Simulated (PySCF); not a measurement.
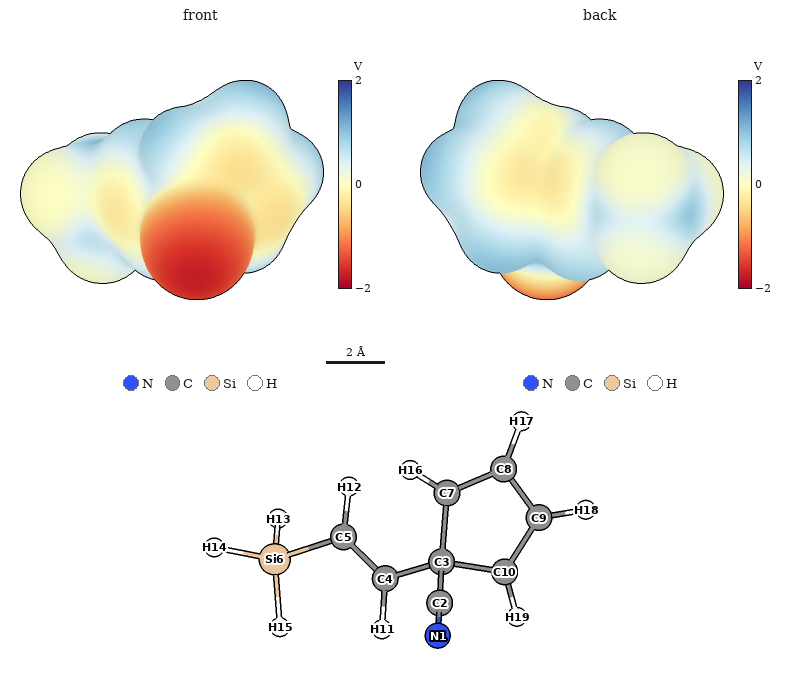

*C8H9NSi (SMILES N#CC1(/C=C/[SiH3])C=CC=C1). The molecular electrostatic potential painted on the density surface at 0.001 e/bohr³, seen from the front and from behind; red is negative and blue positive. The bare structure is drawn below in the same view.*

Geometry: GFN2-xTB.

These are results of PBE0/pcSseg-1, SCF density, gas phase, non-relativistic (PySCF 2.14.0), not measurements.

```yaml
atoms:
  - { symbol: N, position_ang: [-1.2785, 2.3922, -2.0372] }
  - { symbol: C, position_ang: [-1.0609, 1.5518, -1.2939] }
  - { symbol: C, position_ang: [-0.7734, 0.4885, -0.3557] }
  - { symbol: C, position_ang: [0.6426, 0.0112, -0.5902] }
  - { symbol: C, position_ang: [1.5708, -0.1246, 0.3432] }
  - { symbol: Si, position_ang: [3.3149, -0.7528, 0.0202] }
  - { symbol: C, position_ang: [-1.1149, 0.9670, 1.0301] }
  - { symbol: C, position_ang: [-2.1295, 0.2397, 1.5112] }
  - { symbol: C, position_ang: [-2.5226, -0.7561, 0.5332] }
  - { symbol: C, position_ang: [-1.7635, -0.6360, -0.5608] }
  - { symbol: H, position_ang: [0.8467, -0.2464, -1.6216] }
  - { symbol: H, position_ang: [1.3190, 0.1373, 1.3636] }
  - { symbol: H, position_ang: [3.5823, -1.8514, 0.9511] }
  - { symbol: H, position_ang: [4.2574, 0.3412, 0.2624] }
  - { symbol: H, position_ang: [3.4180, -1.2176, -1.3622] }
  - { symbol: H, position_ang: [-0.6118, 1.7950, 1.4935] }
  - { symbol: H, position_ang: [-2.6004, 0.3529, 2.4713] }
  - { symbol: H, position_ang: [-3.3107, -1.4707, 0.6889] }
  - { symbol: H, position_ang: [-1.7950, -1.2119, -1.4662] }
```

### Describe the electrostatic potential map.

The most negative region (about −1.7 V) lies over N1, the most positive (about +1.0 V) over the H and Si atoms. N1 is a likely acceptor of a hydrogen bond.

### What dipole moment does the calculation give?

Its dipole moment is 4.01 D.

Cost: the PBE0/pcSseg-1 NMR shielding run behind this (19 atoms in its input) took 1.8 min of wall time on one thread of Arm Neoverse N1, with a peak memory of 0.97 GiB. The host was shared, so the time is rough.
